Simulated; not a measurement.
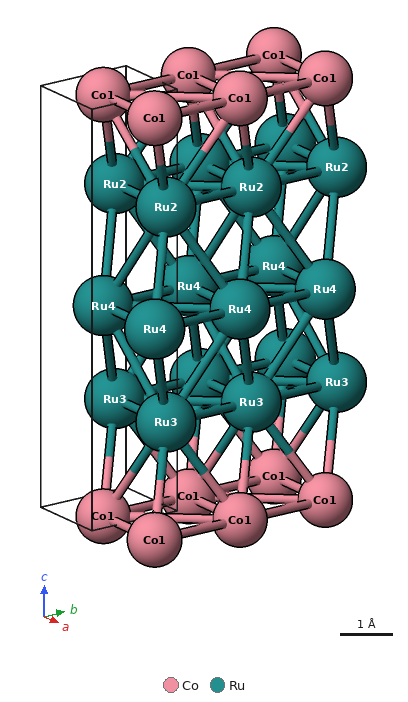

Fig. 1: The structure as given in the input (ball-and-stick view of the cell of the calculation, repeated 2 × 3 × 1, seen slightly off an axis; atoms are numbered from 1 in the order of the input). Near neighbours in the crystal (not all of them lie inside the picture): Co has 6 Co at 2.69 Å and 6 Ru at 2.57 Å; Ru has 3 Co at 2.57 Å and 9 Ru at 2.64 to 2.69 Å; Ru has 12 Ru at 2.64 to 2.69 Å.

**Single-point calculation, with input and output: CoRu₃**

The run: single-point calculation of CoRu₃ (4 atoms in the cell). Method and program: DFT, PBE, plane waves, PAW, spin-polarised.

The structure was made by a generator, so it may or may not be a known phase. Figures and captions count atoms from 1; the log counts them from 0 in places.

**Log**
```
Engine: dft, aarch64-unknown-linux-gnu
Pseudopotentials: kind: paw
Pseudopotential: Co, paw, valence charge 17, recommended cutoff 420 eV (normal), Co.paw
Pseudopotential: Ru, paw, valence charge 16, recommended cutoff 420 eV (normal), Ru.paw
Functional definition: PBE
  parameter kappa = 0.804
  parameter beta = 0.06672455060314922
  exchange = pbe_x(kappa = kappa, mu = beta*pi^2/3)
  correlation = pbe_c(beta = beta)
Crystal: 4 atoms, lattice volume = 52.580 Å³
Basis set: ecut = 420 eV, 1053 PW (Γ)
Bands: 40, of which v1, the nominal top of the filled ones, is band 33 counted from 1 (32 counted from 0)
Symmetry: 12 space group operations
Space group: P-6m2 (ITA 187), of the structure as read, at distance tolerance 3.7e-5 Å
Magnetic group: BNS 187.209 (UNI 1439), of the structure as read, at distance tolerance 3.7e-5 Å
k-points: 148 of 1944 (time reversal used)
Non-local potential: Co, projectors of the file, l = 0: 3, l = 1: 2, l = 2: 3, l = 3: 1
Non-local potential: Ru, projectors of the file, l = 0: 3, l = 1: 2, l = 2: 2, l = 3: 1
PAW form: soft (Blöchl's): semilocal exchange-correlation on the pseudo side does not see the compensation charge
PAW one-centre angular grid: Co, 590 points (default); XC on 64 Gauss nodes
PAW one-centre angular grid: Ru, 590 points (default); XC on 64 Gauss nodes
Initial density: superposition of atomic densities (chi_scale 0.1, normalization cell)
Starting moments: Σ|m| = 1.49 μB on 1 of 4 sites
Initial wavefunctions: pseudopotential atomic-orbital guess
Functional: x = pbe(κ = 0.804, μ = 0.2195149727645171), c = pbe(β = 0.06672455060314922)
iter 1 solved again at ethr=1.54e-2 eV; its pass at ethr=1.00e-1 eV (dr2=1.00e1 eV) is discarded
SCF iter   1: F=—  HF=-22763.134875 eV  |F-HF|=—  |Δ(HF+E_count)|=         —  Δρ=6.27e-2 (↑6.00e-2 ↓6.27e-2)  dr2=1.01e1  dr2_m=3.47e-2  M=1.219 μB ∫|m|=1.359 μB  β_m=0.30  ethr=1.54e-2  ⟨swp⟩=2.0  Hψ=54624  notcnv=0
Mixer restart at iter 1: flushing history
preconditioner: auto → Kerker (q_TF=auto, 2.826 Å⁻¹)  [metal: Δε(μ)=0.002 eV  Ē_g=5.594 eV  σ=0.200 eV  W_gap=0.01  n_scr=24 (ndim 8)  ℏωp=29.4 eV  f_vac=0.000  D(μ)=3.63/eV (n_scr^D=50)]
spin=Collinear: Kerker preconditioning applied to the charge; magnetization (m = ρ↑ − ρ↓) channel mixes plain (no charge-response kernel on spin).
SCF iter   2: F=—  HF=-22762.258045 eV  |F-HF|=—  |Δ(HF+E_count)|=   8.77e-1  Δρ=4.23e-2 (↑3.96e-2 ↓4.23e-2)  dr2=5.24e0  dr2_m=1.40e-2  M=1.222 μB ∫|m|=1.401 μB  β_m=0.59  ethr=1.54e-2  ⟨swp⟩=2.0  Hψ=23680  notcnv=0
iter 3 solved again at ethr=2.72e-4 eV; its pass at ethr=8.05e-3 eV (dr2=1.77e-1 eV) is discarded
SCF iter   3: F=—  HF=-22761.990455 eV  |F-HF|=—  |Δ(HF+E_count)|=   2.68e-1  Δρ=1.30e-2 (↑1.15e-2 ↓1.30e-2)  dr2=1.77e-1  dr2_m=9.97e-4  M=1.210 μB ∫|m|=1.501 μB  β_m=0.61  ethr=2.72e-4  ⟨swp⟩=2.0  Hψ=52279  notcnv=0
SCF iter   4: F=—  HF=-22761.970187 eV  |F-HF|=—  |Δ(HF+E_count)|=   2.03e-2  Δρ=1.09e-2 (↑1.09e-2 ↓7.71e-3)  dr2=4.74e-1  dr2_m=1.68e-3  M=1.227 μB ∫|m|=1.533 μB  β_m=0.53  ethr=2.72e-4  ⟨swp⟩=3.6  Hψ=29670  notcnv=0
SCF iter   5: F=—  HF=-22761.959018 eV  |F-HF|=—  |Δ(HF+E_count)|=   1.12e-2  Δρ=5.78e-3 (↑5.78e-3 ↓2.56e-3)  dr2=1.14e-1  dr2_m=1.82e-3  M=1.233 μB ∫|m|=1.559 μB  β_m=0.39  ethr=2.72e-4  ⟨swp⟩=2.0  Hψ=21834  notcnv=0
SCF iter   6: F=—  HF=-22761.950414 eV  |F-HF|=—  |Δ(HF+E_count)|=   8.60e-3  Δρ=4.39e-3 (↑1.84e-3 ↓4.39e-3)  dr2=7.28e-3  dr2_m=4.14e-3  M=1.254 μB ∫|m|=1.609 μB  β_m=0.69  ethr=1.76e-4  ⟨swp⟩=2.9  Hψ=22460  notcnv=0  defer=13
SCF iter   7: F=—  HF=-22761.953079 eV  |F-HF|=—  |Δ(HF+E_count)|=   2.67e-3  Δρ=4.26e-3 (↑8.71e-4 ↓4.26e-3)  dr2=1.31e-2  dr2_m=2.74e-3  M=1.269 μB ∫|m|=1.636 μB  β_m=0.69  ethr=1.12e-5  ⟨swp⟩=3.0  Hψ=23455  notcnv=0  defer=2
SCF iter   8: F=—  HF=-22761.952385 eV  |F-HF|=—  |Δ(HF+E_count)|=   6.95e-4  Δρ=2.13e-3 (↑1.10e-3 ↓2.13e-3)  dr2=7.54e-3  dr2_m=1.71e-4  M=1.276 μB ∫|m|=1.645 μB  β_m=0.73  ethr=1.12e-5  ⟨swp⟩=3.6  Hψ=26385  notcnv=0
SCF iter   9: F=—  HF=-22761.953305 eV  |F-HF|=—  |Δ(HF+E_count)|=   9.21e-4  Δρ=2.03e-3 (↑1.05e-3 ↓2.03e-3)  dr2=5.91e-3  dr2_m=1.31e-4  M=1.274 μB ∫|m|=1.646 μB  β_m=0.87  ethr=1.12e-5  ⟨swp⟩=2.0  Hψ=21807  notcnv=0  defer=1
SCF iter  10: F=—  HF=-22761.953590 eV  |F-HF|=—  |Δ(HF+E_count)|=   2.84e-4  Δρ=4.40e-4 (↑2.01e-4 ↓4.40e-4)  dr2=2.07e-4  dr2_m=8.05e-6  M=1.274 μB ∫|m|=1.650 μB  β_m=0.89  ethr=9.09e-6  ⟨swp⟩=2.9  Hψ=22289  notcnv=0  defer=1
SCF iter  11: F=—  HF=-22761.953603 eV  |F-HF|=—  |Δ(HF+E_count)|=   1.31e-5  Δρ=2.46e-4 (↑4.44e-5 ↓2.46e-4)  dr2=5.50e-5  dr2_m=5.14e-6  M=1.275 μB ∫|m|=1.651 μB  β_m=0.89  ethr=3.18e-7  ⟨swp⟩=3.2  Hψ=24930  notcnv=0  defer=1
SCF iter  12: F=—  HF=-22761.953602 eV  |F-HF|=—  |Δ(HF+E_count)|=   8.42e-7  Δρ=1.26e-4 (↑4.59e-5 ↓1.26e-4)  dr2=2.21e-5  dr2_m=8.26e-7  M=1.275 μB ∫|m|=1.651 μB  β_m=0.68  ethr=8.45e-8  ⟨swp⟩=2.0  Hψ=21811  notcnv=0
SCF iter  13: F=—  HF=-22761.953601 eV  |F-HF|=—  |Δ(HF+E_count)|=   6.13e-7  Δρ=5.70e-5 (↑1.40e-5 ↓5.70e-5)  dr2=3.23e-6  dr2_m=2.37e-7  M=1.275 μB ∫|m|=1.651 μB  β_m=0.84  ethr=3.40e-8  ⟨swp⟩=2.0  Hψ=21808  notcnv=0
SCF iter  14: F=—  HF=-22761.953601 eV  |F-HF|=—  |Δ(HF+E_count)|=   7.32e-9  Δρ=3.61e-6 (↑3.61e-6 ↓2.50e-6)  dr2=2.26e-9  dr2_m=3.96e-9  M=1.275 μB ∫|m|=1.651 μB  β_m=0.87  ethr=4.96e-9  ⟨swp⟩=3.0  Hψ=22465  notcnv=0
SCF iter  15: F=-22761.953601 eV  HF=-22761.953601 eV  |F-HF|=2.91e-11  |Δ(HF+E_count)|=   5.30e-9  Δρ=9.54e-7 (↑8.42e-7 ↓9.54e-7)  dr2=2.01e-10  dr2_m=2.62e-10  M=1.275 μB ∫|m|=1.651 μB  ethr=3.47e-12  ⟨swp⟩=4.9  Hψ=35115  notcnv=0
SCF 1 converged in 15 iterations: F = -22761.953601 eV  dr2 = 2.01e-10
  Residual-converged pass: ⟨swp⟩=1.4  Hψ=11999  notcnv=0  max |occ|·‖R‖ = 6.7e-6 eV (tolerance 6.7e-6 eV)  dr2=2.02e-10  dr2_m=2.62e-10  dr2_onsite=3.56e-10  max |Δocc| = 8.4e-10
  greatest PAW one-centre occupation: 1.001 electrons in one spin orbital (limit 2), on the Co atom at site 0 (counted from 0), in its partial waves of l = 1
```

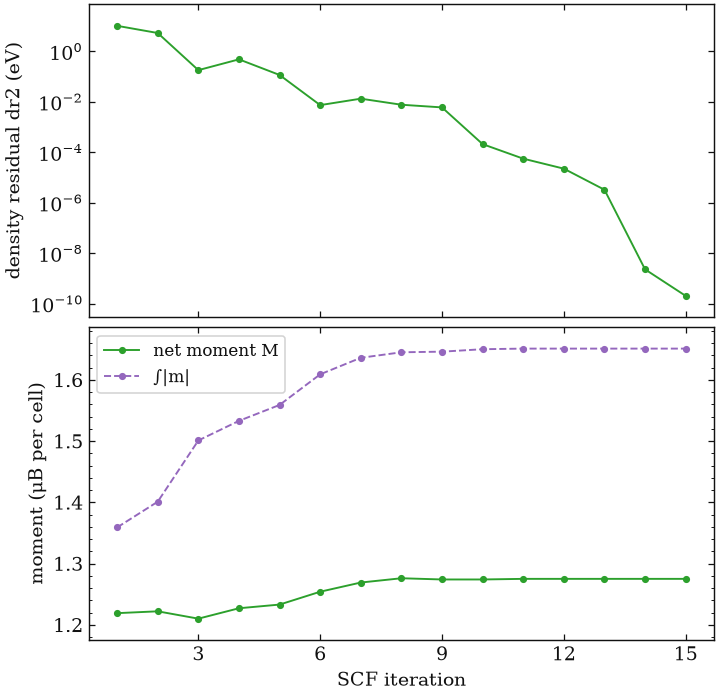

Fig. 2: Convergence of the self-consistent field: density residual dr2 and magnetic moment against the SCF iteration. The residual comes down, with one marked jump up, by a factor of about 2.5, at step 4. The net moment stays at 1.3 μB per cell.

```
the search or the solves at the SCF's close seem to have found levels that the self-consistency loop had missed (the run counts 1). By its estimate they hold under 1e-12 electrons; where the run keeps them, the occupations were computed again with them
SCF converged after 15 iterations
Magnetization: 1.2746 μB (33.1373 up, 31.8627 down)
Absolute magnetization: 1.6521 μB (∫|ρ↑−ρ↓|, with the PAW one-centre terms)
Spin contamination: 0.1704 ħ² per cell (⟨S²⟩ above its minimum at these occupations)
Per-site moments (μB) at R_I (Å): [(1.3372040578727373, 1.0614510605796577), (0.04550367894349631, 1.0614510605796577), (0.045503678943496204, 1.0614510605796577), (-0.08711036704007967, 1.0896194243246595)]
Free energy (F): -22761.953601 eV
Harris-Foulkes:  -22761.953601 eV  (|F-HF|=2.91e-11)
Internal energy: -22761.879825 eV  (E = F + TS)
E sigma→0 (E₀):  -22761.916713 eV
Entropy (-TS):   -0.073776 eV (-18.444 meV/atom)
Fermi energy:    22.006444 eV
--- Per-component energies (eV) ---
  E_band       = -417.882139
  E_kinetic    = 1995.014883
  E_local      = -6831.617287  (includes V_loc(G=0)·N_el)
  E_nonlocal   = 1483.354957
  E_hartree    = 2505.325846
  E_xc         = -730.311716
  E_vxc        = -922.412551  (∫ρ·V_xc dr)
  E_paw        = -11896.936489  (= ΣΔE_a)
  E_vpaw       = -1152.872868  (= ΣTr[D̂ρ^β])
  E_aug_tail   = -0.000551  (compensation charges beyond the density's cutoff)
  E_ewald      = -9286.709468
  E_smearing   = -0.073776  (= −TS)
  E_closure    = 0.000000  (closes the sum)
  Σ components = -22761.953601   (vs F -22761.953601, Δ=0.00e0)
--- Forces (eV/Å), atoms counted from 1 ---
  atom   1  Co    -0.00000000     0.00000000     0.00000000
  atom   2  Ru     0.00000000    -0.00000000    -0.00068707
  atom   3  Ru     0.00000000    -0.00000000     0.00068707
  atom   4  Ru    -0.00000000    -0.00000000     0.00000000
  max |Σ_I F_I| component: 4.63e-17 eV/Å
--- Stress (GPa, compression-positive) ---
        0.002546      -0.000000       0.000000
        0.000000       0.002546       0.000000
        0.000000       0.000000       0.005528
  P = ⅓ Tr σ = 0.0035 GPa (0.035 kbar)
--- Band table (eV; the first three rows and the last of 296) ---
  k-point 0 ↑: bands = ["-73.8300", "-51.1147", "-50.9873", "-50.9418", "-37.1343", "-37.0136", "-37.0136", "-21.4623", "-21.0031", "-20.6568", "-20.6568", "-20.6150", "-20.5446", "-20.5446", "-20.5103", "-20.5103", "13.8894", "15.7745", "15.8961", "16.3477", "19.2447", "19.2447", "19.2802", "19.2802", "19.2895", "19.3637", "19.5147", "19.5147", "19.7340", "20.0559", "20.0559", "20.3101", "20.3101", "21.7428", "21.7428", "22.5167", "22.5167", "23.0920", "23.0920", "23.2014"]
  k-point 1 ↑: bands = ["-73.8300", "-51.1147", "-50.9873", "-50.9419", "-37.1343", "-37.0136", "-37.0136", "-21.4631", "-21.0012", "-20.6568", "-20.6568", "-20.6161", "-20.5446", "-20.5446", "-20.5103", "-20.5103", "13.9672", "15.5014", "15.9097", "16.4541", "19.1868", "19.1868", "19.2079", "19.3557", "19.3557", "19.4937", "19.4937", "19.6865", "19.7490", "20.0069", "20.0069", "20.4042", "20.4042", "21.6590", "21.6590", "22.5452", "22.5452", "22.9196", "23.1066", "23.1066"]
  k-point 2 ↑: bands = ["-73.8299", "-51.1147", "-50.9871", "-50.9420", "-37.1343", "-37.0136", "-37.0136", "-21.4646", "-20.9974", "-20.6568", "-20.6568", "-20.6183", "-20.5446", "-20.5446", "-20.5103", "-20.5103", "14.1945", "15.0251", "15.9283", "16.5417", "19.1542", "19.1542", "19.2513", "19.3422", "19.3422", "19.5737", "19.5737", "19.6295", "19.8925", "19.8925", "20.4298", "20.5942", "20.5942", "21.4767", "21.4767", "22.2086", "22.5919", "22.5919", "23.1350", "23.1350"]
  k-point 147 ↓: bands = ["-72.2212", "-51.0102", "-50.8195", "-50.8194", "-35.6145", "-35.5055", "-35.5043", "-21.3593", "-21.3034", "-21.2854", "-21.0419", "-21.0378", "-20.9704", "-20.8355", "-20.7859", "-20.7140", "16.8240", "17.4738", "17.6313", "17.7634", "18.0486", "18.0675", "18.5444", "18.6965", "19.1437", "19.2840", "19.9534", "20.1860", "20.7848", "21.3278", "22.2329", "22.2389", "22.7150", "23.0400", "23.1089", "23.1700", "27.6064", "28.5058", "28.8565", "29.6375"]
```

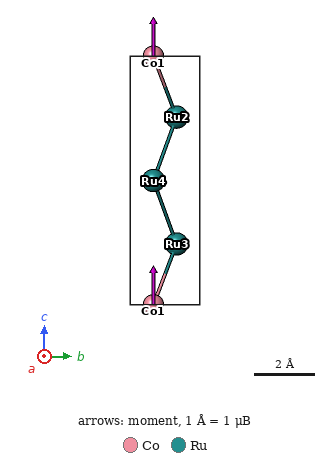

Fig. 3: Magnetic moments of the sites as pink arrows (ball-and-stick view of the cell of the calculation, along the a axis; atoms are numbered from 1 in the order of the input); small moments hardly show. The run is collinear, so the axis drawn is arbitrary. Site moments: Co1 (1.34 μB); Ru4 (−0.09 μB). They are counted near the atoms and needn't add up to the moment of the cell.

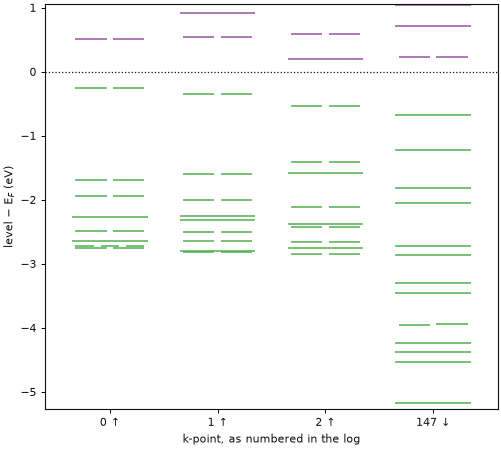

Fig. 4: Kohn–Sham levels near the Fermi level (dotted) at the few k-points that the log prints; levels within 0.02 eV of each other stand side by side. The system is metallic on the full mesh.

The run was set up as follows.

**Input**
```yaml
crystal:
  lattice:
    - [2.6930226103, 0.0, 0.0]
    - [-1.3465113052, 2.3322259935, 0.0]
    - [0.0, 0.0, 8.371586324]
  atoms:
    - { symbol: Co, position: [0.6666666667, 0.3333333333, 0.0], spin: 1.49 }
    - { symbol: Ru, position: [0.3333333333, 0.6666666667, 0.7550810426] }
    - { symbol: Ru, position: [0.3333333333, 0.6666666667, 0.2449189574] }
    - { symbol: Ru, position: [0.6666666667, 0.3333333333, 0.5] }
basis:
  ecutwfc: 420
  xc_grid: 1
kpoints:
  mp_grid: { grid: [18, 18, 6] }
hamiltonian:
  xc: pbe
scf:
  occupations: { method: gaussian, width: 0.2 }
  eigensolver: { kind: davidson }
output:
  forces: true
  eigenvalues: true
  stress: true
magnetization:
  spin_polarized: true
```

Launch command:
```bash
dft run input.yaml --threads 4 --pin off --max-ram 8192MiB --backend cpu --events-out ev --progress --plain --runs-dir out
```

**Results in brief**

```json
{"quantity": "outcome", "value": "converged"}
{"quantity": "space group (tolerance 0.01 Å)", "value": "P-6m2 (187)"}
{"quantity": "electrons treated", "value": "65"}
{"quantity": "free energy", "value": "−22761.9536 eV"}
{"quantity": "Fermi energy", "value": "22.006 eV"}
{"quantity": "gap on the k-point mesh", "value": "none (metallic)"}
{"quantity": "net moment of the cell", "value": "1.27 μB"}
{"quantity": "integrated absolute moment", "value": "1.65 μB"}
{"quantity": "pressure", "value": "0.00 GPa"}
{"quantity": "largest force (length of the vector)", "value": "0.001 eV/Å"}
{"quantity": "hardware", "value": "4 threads of Arm Neoverse V1, 24 GiB of memory available, shared host"}
{"quantity": "wall time", "value": "34 s (CPU time 2.2 min)"}
{"quantity": "peak memory", "value": "0.56 GiB"}
```

Settings chosen away from the usual ones: scf.eigensolver.kind set to davidson; basis.xc_grid set to 1.
